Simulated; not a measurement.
CH$_{3}$ClSn···HCl

```yaml
atoms:
  - { symbol: Sn, position_ang: [-1.2379, -0.7689, 0.3916] }
  - { symbol: Cl, position_ang: [0.4788, -2.2139, -0.6266] }
  - { symbol: Cl, position_ang: [-0.8578, 0.2729, -2.3623] }
  - { symbol: H, position_ang: [-0.0751, -0.7547, -2.1045] }
  - { symbol: C, position_ang: [0.2293, 0.6872, 1.0766] }
  - { symbol: H, position_ang: [0.9996, 0.8472, 0.3211] }
  - { symbol: H, position_ang: [-0.2462, 1.6387, 1.3264] }
  - { symbol: H, position_ang: [0.7091, 0.2915, 1.9777] }
```

The product side of a reaction path; geometry: PBE0-D4/def2-TZVP; core potentials replace the inner electrons of Sn.

Theory: RKS PBE0-D4/def2-TZVPP.

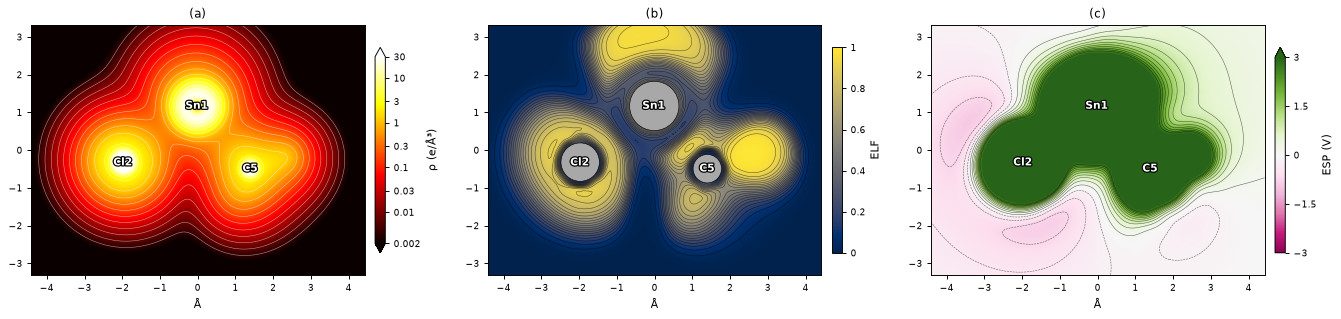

Figure 1. (a) electron density; (b) ELF; (c) electrostatic potential on the plane of atoms Cl2, Sn1 and C5. Grey discs cover the atomic cores in the ELF map.

Interpret the plot.

Atoms in the plane: Sn, Cl and C. C–Sn (2.18 Å): the density is about 0.69 e/Å³ at the midpoint; the ELF peaks at about 0.90 in the valence shell of C, 0.7 Å from its nucleus, and drops to about 0.20 between the two atoms. Sn–Cl (2.46 Å): the density is about 0.47 e/Å³ at the midpoint; the ELF peaks at about 0.85 in the valence shell of Cl, 0.8 Å from its nucleus, and drops to about 0.15 between the two atoms. The ELF also peaks beside Cl2, away from the bonds: lone-pair regions. Outside the dense part of the complex the potential is most negative (−0.9 V) near Cl2.

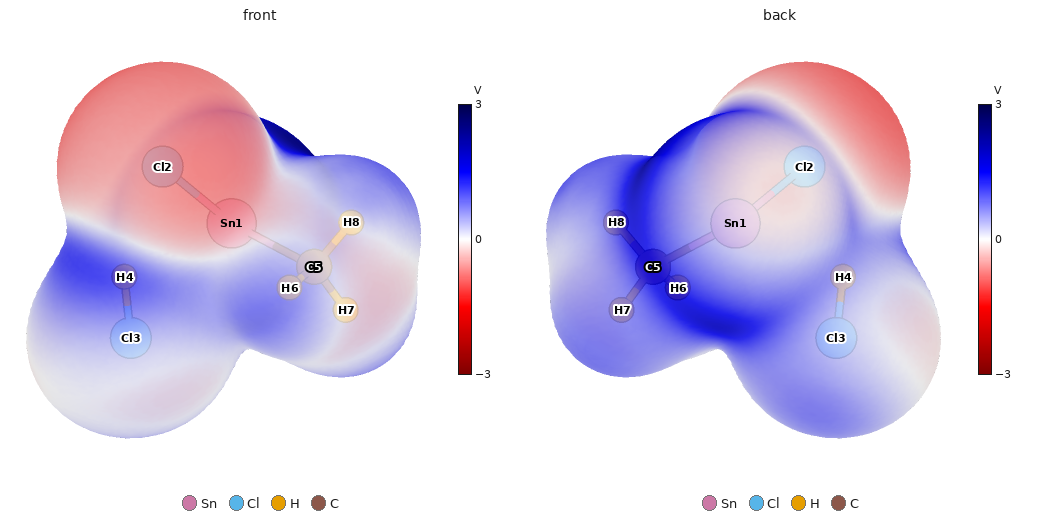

Figure 2. The molecular electrostatic potential painted on the density surface at 0.002 e/bohr³, seen from the front and from behind; the colour scale runs from red (negative) to blue (positive).

Describe the electrostatic potential map.

The most negative region (about −0.9 V) lies over Cl2, the most positive (about +2.5 V) over Sn1. Cl3 shows a σ-hole: about +0.9 V at the tip opposite its bond, against about +0.1 V on its flanks.

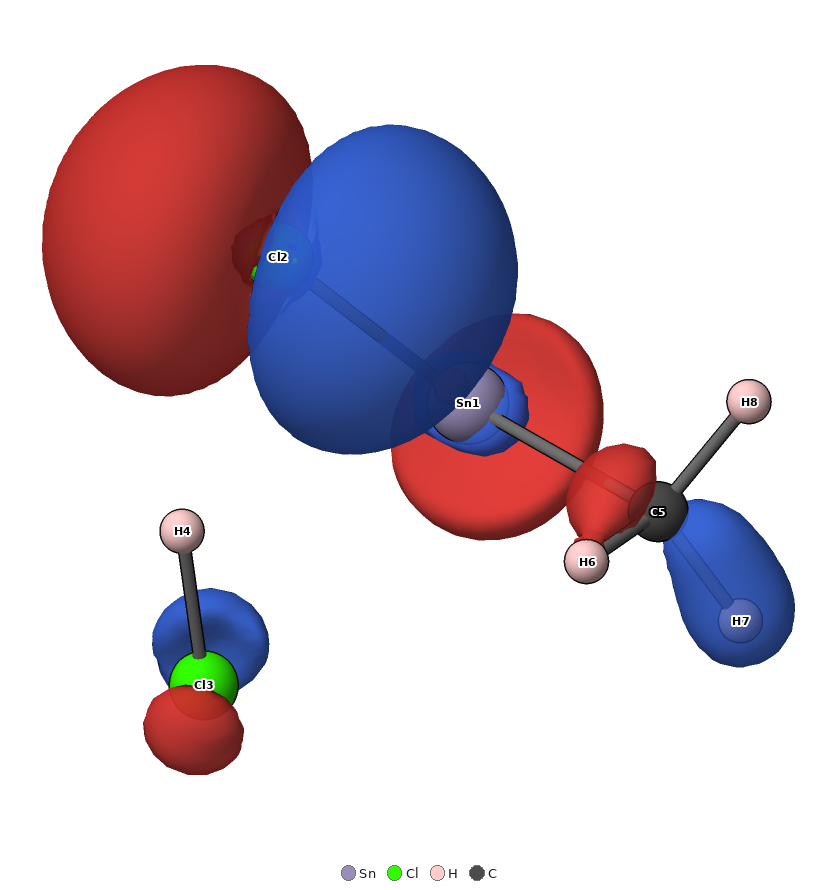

Figure 3. The HOMO−1 at ±0.1 Å⁻³ᐟ² (red and blue are the two phases), seen across its widest extent.

What is the character of this orbital?

By Hirshfeld shares it lies mainly on Cl2 (about 80 %) and Sn1 (about 10 %); largely a lone pair of Cl2. Its energy is −8.70 eV.

The PBE0-D4/def2-TZVPP run behind this (8 atoms in its input) took 4.4 s (wall time) on 4 threads of Intel Xeon at 2.7 GHz. Command: `dft run in.yaml --threads 4 --pin off --events-out ev --progress --plain --max-ram 9574MiB`. The host was shared, and the program was a development build.
